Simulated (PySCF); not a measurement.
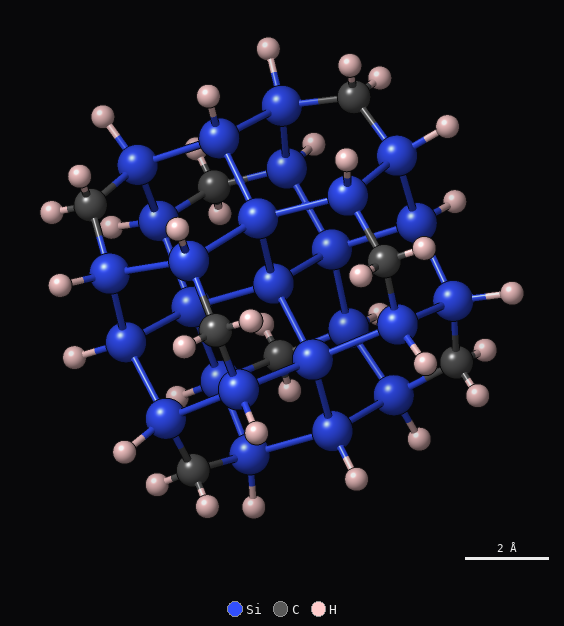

Fig. 1: The structure as given in the input (ball-and-stick view, seen at a tilt). Bond lengths as drawn: C–H 1.09 Å, C–Si 1.92 Å, H–Si 1.48 to 1.49 Å and Si–Si 2.33 to 2.44 Å.

**Run report: C₈H₃₆Si₂₅, excited-state calculation**

C₈H₃₆Si₂₅, computed with TDDFT PBE/6-31G*, vertical, gas phase, core orbitals frozen in the response (PySCF 2.14.0).

The geometry comes from this level: GFN2-xTB.

## The program's output
```
start: PBE on a coarse grid of 66446 points
cycle   1  E = -7559.9210928940  dE =  3.190e+00  |g| = 1.249e+00  |ddm| = 8.608e+00
cycle   2  E = -7558.9376910050  dE =  9.834e-01  |g| = 2.143e+00  |ddm| = 4.367e+00
cycle   3  E = -7560.3254760276  dE = -1.388e+00  |g| = 2.085e-01  |ddm| = 3.338e+00
cycle   4  E = -7560.3344177759  dE = -8.942e-03  |g| = 1.498e-01  |ddm| = 8.090e-01
cycle   5  E = -7560.3428971123  dE = -8.479e-03  |g| = 4.832e-02  |ddm| = 4.072e-01
cycle   6  E = -7560.3435563493  dE = -6.592e-04  |g| = 2.180e-02  |ddm| = 1.451e-01
cycle   7  E = -7560.3437236408  dE = -1.673e-04  |g| = 6.856e-03  |ddm| = 5.939e-02
final grid: 260170 points
cycle   8  E = -7559.7010431347  dE =  2.372e-06  |g| = 3.107e-02  |ddm| = 1.755e-01
cycle   9  E = -7559.6993809024  dE =  1.662e-03  |g| = 7.619e-02  |ddm| = 2.014e-01
cycle  10  E = -7559.7012974567  dE = -1.917e-03  |g| = 1.221e-02  |ddm| = 1.653e-01
cycle  11  E = -7559.7013450261  dE = -4.757e-05  |g| = 9.916e-04  |ddm| = 2.517e-02
cycle  12  E = -7559.7013461219  dE = -1.096e-06  |g| = 5.517e-04  |ddm| = 2.729e-03
cycle  13  E = -7559.7013461604  dE = -3.843e-08  |g| = 1.115e-04  |ddm| = 1.016e-03
cycle  14  E = -7559.7013475305  dE = -1.370e-06  |g| = 4.437e-05  |ddm| = 3.115e-04
converged SCF energy = -7559.7013475305
Vertical ionisation energy (delta-SCF) = 6.9084 eV   <S^2> = 0.751

Static polarisability (au): isotropic 726.447, principal 651.909 763.698 763.733

Singlet excitations
state   eV       nm        f      main configurations
  1   3.3751    367.3   0.00083   H->L 1.00
  2   3.4392    360.5   0.00284   H-1->L 0.99
  3   3.4401    360.4   0.00282   H-2->L 0.99
  4   3.6815    336.8   0.00000   H-3->L 0.98
  5   3.7226    333.1   0.00818   H-4->L 0.96
  6   3.7237    333.0   0.00815   H-5->L 0.96

Triplet excitations (Tamm-Dancoff, eV): 3.2795 3.3438
```

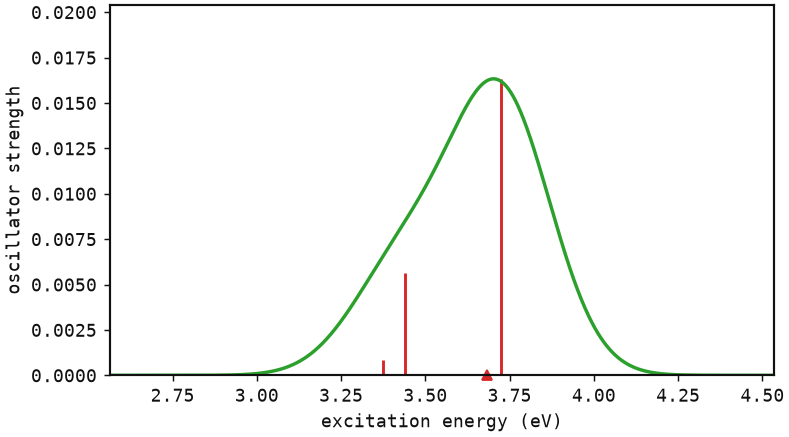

Fig. 2: Computed excitations as sticks (degenerate states added up, dark ones marked on the axis), with a Gaussian envelope of 0.35 eV full width at half maximum, scaled to the tallest. Of the 6 states the lowest lies at 3.38 eV (f = 0.001); the strongest line is at 3.72 eV, or 333 nm (f = 0.016, summed over 2 states that lie within 0.004 eV).

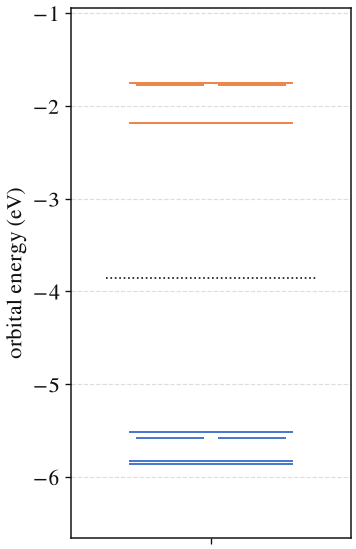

Fig. 3: Orbital energies near the frontier; the dotted line parts filled from empty levels, and levels within 0.02 eV of each other stand side by side. Highest filled −5.52 eV, lowest empty −2.19 eV, 3.33 eV apart.

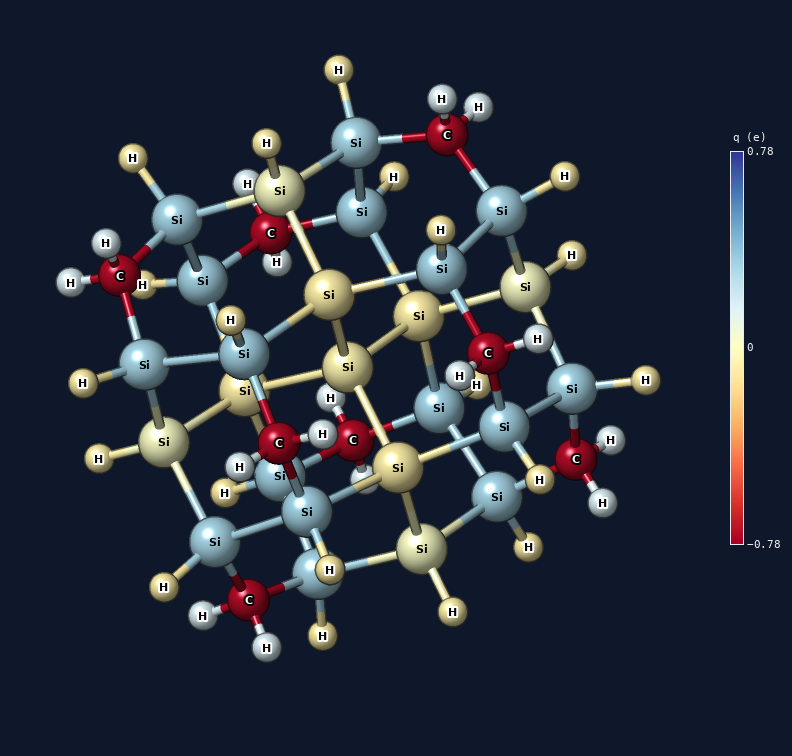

Fig. 4: IAO charges, as the colour of each atom (ball-and-stick view, seen at a tilt). By element: Si −0.07 to +0.33, C −0.74 and H −0.08 to +0.16 e.

The run was set up as follows.

## Input
```
{"job": {"kind": "uv", "basis": "6-31G*", "grid": 1, "kgrid": 0, "vcut": null, "nstates": 6, "ntriplets": 2, "tda": false, "delta": ["ip_vertical"], "pop": true, "xc": "PBE"}, "charge": 0, "multiplicity": 1}
Si    -2.638005     0.289229    -2.676389
Si    -0.297686    -2.712368    -2.712640
Si    -1.049775    -1.336096     4.026923
Si    -2.639174    -0.288378     2.675547
Si     0.298275    -2.712304     2.712764
Si    -2.638274    -2.675895     0.288926
Si    -0.000007     0.000671     0.000462
Si    -1.582624    -1.308291    -1.309373
Si    -1.048808    -4.026934     1.336986
Si     0.298009     2.713501    -2.712679
Si    -1.048756     1.337418    -4.026840
Si    -0.297571     2.713235     2.713705
Si    -2.638248     2.676469    -0.289502
Si    -1.048577     4.027710    -1.336811
Si    -1.583014     1.308682     1.308955
Si     2.639184    -0.287936    -2.675442
Si     1.050191    -1.336232    -4.026632
Si     2.638596     0.289356     2.676763
Si     2.639024    -2.675975    -0.288385
Si     1.049496    -4.026385    -1.337133
Si     1.582634    -1.308941     1.309607
Si     1.049063     1.337142     4.027531
Si     2.638936     2.676240     0.289193
Si     1.583678     1.309311    -1.308687
Si     1.048912     4.027518     1.336973
C     -3.539515     1.572485    -1.572806
H     -4.088493     2.240274    -2.239958
H     -4.311137     1.027060    -1.026872
C      0.000678     0.000577    -4.916009
H     -0.677066    -0.537694    -5.582737
H      0.678944     0.538470    -5.582512
C     -3.540096    -1.571944     1.572065
H     -4.088920    -2.239530     2.239628
H     -4.311274    -1.025535     1.026414
C      0.000252    -4.915810    -0.000173
H      0.677620    -5.582398     0.538712
H     -0.677884    -5.582360    -0.538157
C      3.540447     1.572668     1.572850
H      4.088787     2.240563     2.240636
H      4.311749     1.026576     1.026864
C      3.540132    -1.571987    -1.571953
H      4.090127    -2.239299    -2.238823
H      4.311843    -1.026431    -1.026322
C     -0.000135     0.000323     4.916677
H     -0.678703     0.538544     5.582683
H      0.678224    -0.538075     5.582741
C      0.000110     4.916743     0.000016
H      0.678504     5.582919    -0.537930
H     -0.677714     5.583053     0.538518
H     -3.744373    -0.312140    -3.465851
H     -1.189446    -3.548566    -3.549048
H     -1.669150    -2.071052     5.160142
H     -3.745089     0.313017     3.465528
H      1.190032    -3.548724     3.549255
H     -3.745018    -3.465274    -0.313160
H     -1.668914    -5.159600     2.071378
H      1.190585     3.549512    -3.548617
H     -1.667898     2.071604    -5.160125
H     -1.189919     3.549505     3.549284
H     -3.745172     3.466332     0.312490
H     -1.668062     5.160412    -2.070953
H      3.745574     0.312915    -3.465101
H      1.669645    -2.071050    -5.160045
H      3.745190    -0.312560     3.466378
H      3.745462    -3.465762     0.313087
H      1.669020    -5.159897    -2.071002
H      1.668481     2.071422     5.160254
H      3.745306     3.466155    -0.312244
H      1.668964     5.160831     2.072016
```

The first line tells a small driver script what to run in PySCF; the rest is the geometry in Å.

Run as:
```bash
OMP_NUM_THREADS=4 python <driver script> task.json out
```

## Summary

| quantity | value |
| --- | --- |
| outcome | converged |
| total energy | −7559.701348 hartree |
| HOMO | −5.52 eV |
| LUMO | −2.19 eV |
| dipole moment | 0.01 D |
| mean polarisability | 726.45 a.u. |
| vertical ionisation energy | 6.91 eV |
| lowest singlet excitation | 3.38 eV |
| hardware | 4 CPU threads, shared host |
| wall time | 75 s (CPU time 4.1 min) |
| peak memory | 3.1 GiB |

Hardware: 4 threads of Intel Xeon 6975P-C. The machine was shared with other jobs.
